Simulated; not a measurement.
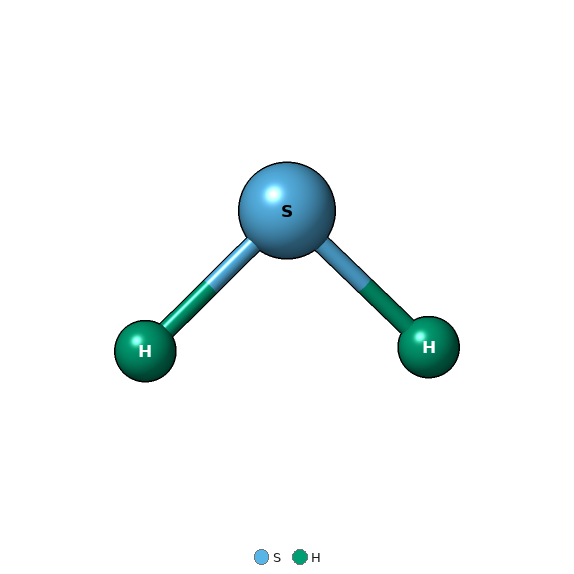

Sticks follow a distance rule. Harmonic vibrations computed with RKS PBE0-D4/def2-TZVP at a stationary point of the same level.

**How many imaginary frequencies does it have?**

A minimum: no imaginary frequency, and the lowest mode lies at 1209 cm⁻¹.

**How many vibrational modes are there, and where do they lie?**

3 modes: 1209, 2724, 2740 cm⁻¹.

The PBE0-D4/def2-TZVP vibrational analysis behind this (3 atoms in its input) took 6 s of wall time on 4 threads of Intel Xeon at 2.5 GHz. The host was shared with other jobs. The program was a development build.
